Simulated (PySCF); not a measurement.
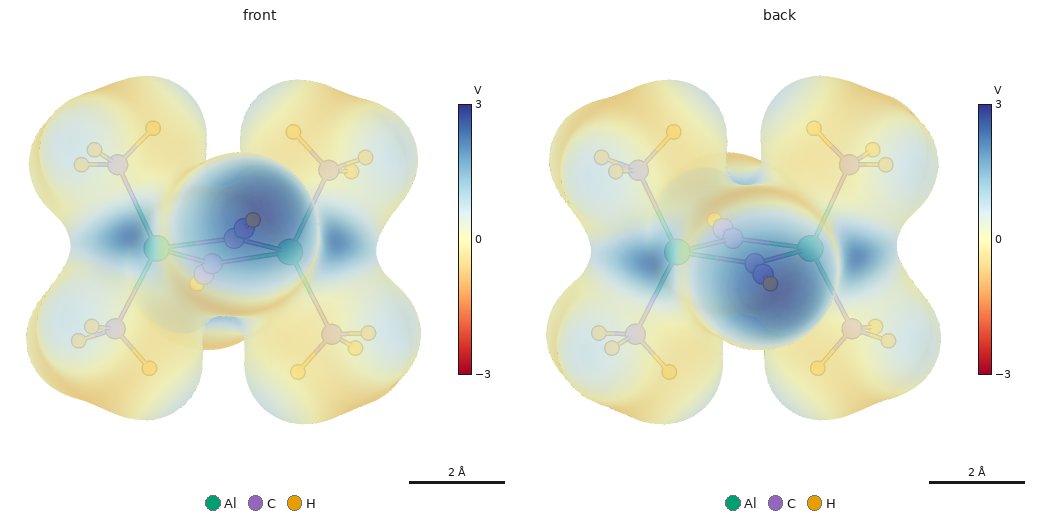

Figure. C$_{8}$H$_{14}$Al$_{2}$. The electrostatic potential painted on the density surface at 0.004 e/bohr³, seen from the front and from behind; red is negative and blue positive.

Geometry: PBE0-D3(BJ)/def2-SVP.

Theory: PySCF 2.14.0, PBE0/pcSseg-1 Al:pcSseg-2, SCF density, gas phase, non-relativistic.

Input

```
{"job": {"kind": "nmr", "xc": "PBE0", "basis": {"default": "pcSseg-1", "Al": "pcSseg-2"}}, "charge": 0, "multiplicity": 1}
Al    -0.541405    -0.317047    -1.272008
C     -0.871753     1.220660    -2.437326
C     -0.854555    -2.207443    -1.670229
C     -1.430465     0.103437     0.576028
C     -2.572399     0.187278     1.017539
Al     0.533246     0.309721     1.280240
C      0.877795    -1.189441     2.491111
C      0.827651     2.216231     1.613959
C      1.423717    -0.143939    -0.556447
C      2.551433    -0.251812    -1.028048
H     -1.940058     1.301636    -2.698761
H     -0.577223     2.163972    -1.950076
H     -0.302652     1.140533    -3.378485
H     -0.569285    -2.853355    -0.824561
H     -1.919379    -2.395759    -1.887619
H     -0.272163    -2.531181    -2.548892
H     -3.574114     0.261693     1.407769
H      0.603937    -2.151823     2.030102
H      1.944862    -1.242477     2.764804
H      0.298845    -1.089788     3.424350
H      1.890619     2.425731     1.820723
H      0.243506     2.563871     2.482322
H      0.530931     2.827202     0.746568
H      3.541218    -0.348419    -1.443081
```

Launched as:

```sh
OMP_NUM_THREADS=2 python probes_run.py task.json out
```

Q: Describe the electrostatic potential map.

A: The most negative region (about −0.7 V, or −16 kcal/mol for a unit charge) lies over the C atoms, the most positive (about +2.6 V, or +60 kcal/mol for a unit charge) over H17 and H24.

Q: What dipole moment does the calculation give?

A: Its dipole moment is 0.07 D.

Timing: the PBE0/pcSseg-1 Al:pcSseg-2 NMR shielding run behind this (24 atoms in its input) took 47 s of wall time on 2 threads of Intel Xeon 6975P-C, with a peak memory of 2.3 GiB. The host was shared with other jobs.
